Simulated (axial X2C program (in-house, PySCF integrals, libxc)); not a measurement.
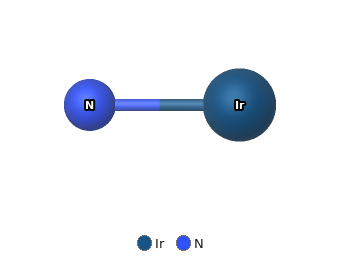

Figure 1. The molecule at the reference distance of 1.576 Å.

## IrN⁺: relativistic diatomic calculation

IrN⁺, single determinant with M_S = 1/2 and |Λ| = 0. Level asked for: PBE50, spin-free X2C-1e, Ir dyall-cv3z, N dyall-av3z (cores contracted) (axial X2C program (in-house, PySCF integrals, libxc)).

### The input
```
{"zs": [77, 7], "q": 1, "bas": ["dyall-cv3z", "dyall-av3z"], "levels": ["PBE0", "HF", "PBE50"], "cc": true, "r0": 1.75, "thr": -2.0, "nmax": 90, "npts": 10, "nst": 2, "ntry": 6}
```

The line is the task of a batch: nuclear charges, charge, bases, the levels to run, a first guess of the distance and further settings. This report covers PBE50 without spin-orbit coupling. The log is that of the reference distance 1.576 Å.

Hardware: 1 thread of Arm Neoverse V1, 24 GiB of memory available, shared host.

Launched within a batch (the task file carries these settings):
```bash
python <driver script> task.json out
```

### The program's output
```
spin-free X2C-1e  PBE50
basis functions 235  fitting functions 1171  grid points 5075
iter        total energy     max residual
   1     -17883.648489048     3.62e-01
   2     -17883.653680601     9.09e-03
   3     -17883.654087531     2.18e-02
   4     -17883.654179651     1.85e-02
   5     -17883.654222918     2.23e-03
   6     -17883.654231161     2.70e-03
   7     -17883.654234553     2.71e-04
   8     -17883.654236438     8.24e-04
   9     -17883.654239491     1.50e-03
  10     -17883.654240955     8.39e-04
  11     -17883.654241303     1.25e-04
  12     -17883.654241343     5.97e-05
  13     -17883.654241350     4.23e-05
  14     -17883.654241352     5.72e-06
converged
one-electron -24858.38011794  Coulomb 7152.86607087  exact exchange -176.86597241  xc functional -182.25551419  nuclear repulsion 180.98129231
```

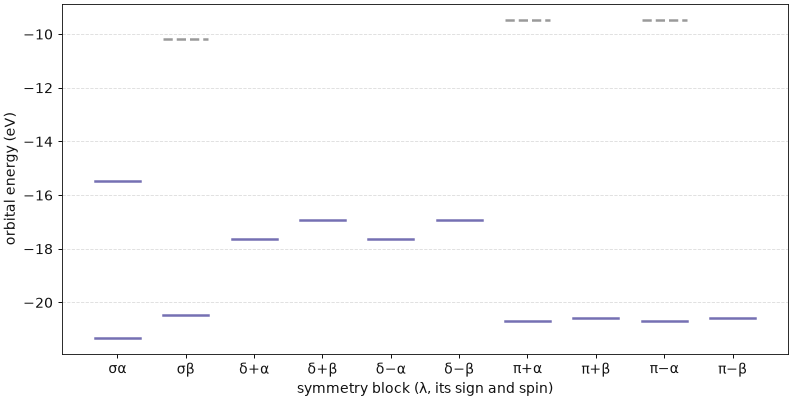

Figure 2. Orbital energies near the frontier at 1.58 Å, filled (solid) and empty (dashed); a label such as π−α means λ = −1 and α spin. The highest filled orbital (σα; 43 % Ir s, 28 % N p) lies at −15.47 eV, the lowest empty one (σβ; 47 % Ir s, 22 % N p) at −10.19 eV.

### What the run reported

- outcome: not converged in a step after the SCF shown
- largest ⟨S²⟩ along the curve: 0.82
- wall time: 10 s
- peak memory: 0.88 GiB

### Diagnosis

The SCF whose log is shown converged, but a later step did not. The run therefore gave no full result.
